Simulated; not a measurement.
**Single-point calculation, with input and output: SiHClF**

The run: single-point calculation of SiHClF, multiplicity 2. Method and program: HF/def2-SVP, UHF.

The geometry was optimised with B3LYP/def2-SVP.

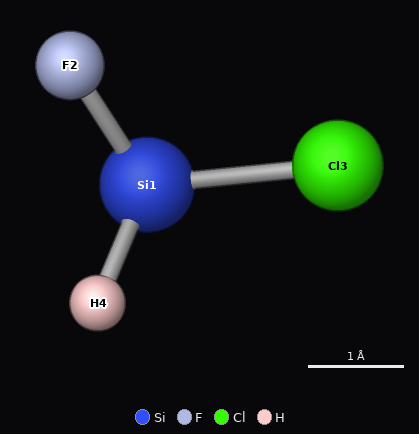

Fig. 1: The structure (ball-and-stick view, seen on its broad side; atoms are numbered from 1 in the order of the input).

The input:
```yaml
crystal:
  periodic: [false, false, false]
  atoms:
    - {symbol: Si, position_ang: [-0.261053, 0.695084, -0.582091]}
    - {symbol: F, position_ang: [0.942055, 1.295486, -1.498093]}
    - {symbol: Cl, position_ang: [-0.674159, 2.051154, 0.932017]}
    - {symbol: H, position_ang: [-1.472344, 0.578276, -1.459133]}
basis:
  gaussian:
    orbitals: def2-SVP
magnetization:
  spin_polarized: true
  initial_magnetization: 1
hamiltonian:
  xc: hf
```

Run on 1 thread of Arm Neoverse V1, 24 GiB of memory available, shared host.

Run as:
```bash
dft run input.yaml --threads 1 --pin off --max-ram 3480MiB --events-out events.jsonl --progress --plain --runs-dir runs
```

The program's output:
```
Functional definition: HF
  name "HF"
  exchange = exact_x
  correlation = 0
506 factors; integrals over basis functions are off by at most 7.8e-4 eV
mean field evaluation 1: about -23078.8181 eV, gradient 1.9e1 eV
mean field evaluation 2: about -23078.8195 eV, gradient 1.9e1 eV
mean field evaluation 4: about -23080.5737 eV, gradient 1.9e0 eV
mean field evaluation 8: about -23080.6293 eV, gradient 1.7e-3 eV
mean field -23080.62932661 eV, -848.1974831405 hartree, gradient 1.1e-5 eV, S^2 0.753898; 0 other end points of the search recorded, 0 dependent functions left out
reference -23080.62932661 eV, -848.1974831405 hartree; 21, 20 occupied and 34, 35 virtual orbitals, 506 factors
Total energy: -23080.62932661 eV, -848.1974831405 hartree
```

Key numbers:

- outcome: converged
- total energy: −848.197483 hartree
- basis functions: 55
- ⟨S²⟩: 0.754
- SCF solution under orbital rotations: stable
- peak memory: 0.094 GiB

Time and hardware: the run behind this (4 atoms in its input) took 0.42 s of wall time on one thread of Arm Neoverse V1. The machine was shared with other jobs. The program was a development build.
